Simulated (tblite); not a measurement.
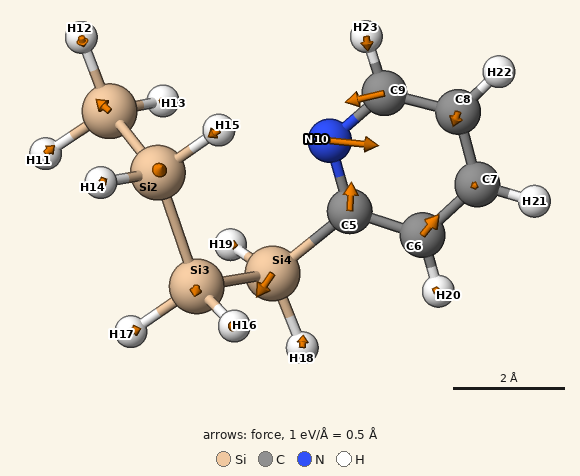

Starting geometry of C5H13NSi4 with the computed forces as orange arrows. Style: ball-and-stick. Shown face on.

The calculation used tblite 0.8.0, GFN2-xTB geometry optimisation, gas phase. 

Question: What follows when this structure is relaxed?

Answer: It isn't relaxed: the largest force vector, on the N atom, is 1.83 eV/Å. The final displacements have little in common with the starting forces (cosine between the two patterns 0.09). Over 270 geometry steps the energy falls by 36.5 kJ/mol. The atom that moves furthest after the best rigid fit is an H atom (2.27 Å). Largest moves by element: H 2.27 Å, Si 1.03 Å, C 0.98 Å, N 0.95 Å. Some distances before and after: C–Si 1.862 → 1.899 Å, C–N 1.356 → 1.322 Å, Si–Si 2.290 → 2.323 Å, H–Si 1.501 → 1.469 Å. Bond angles that change, for instance: Si–Si–H 108.9° → 119.9°, Si–Si–H 110.3° → 117.6°, C–Si–H 112.0° → 105.1°. Among other motions, torsion angles change about C–Si by about 55°, Si–Si by about 50°, Si–Si by about 35°. The run took 4 s on 1 thread of Arm Neoverse V1, on a shared host.
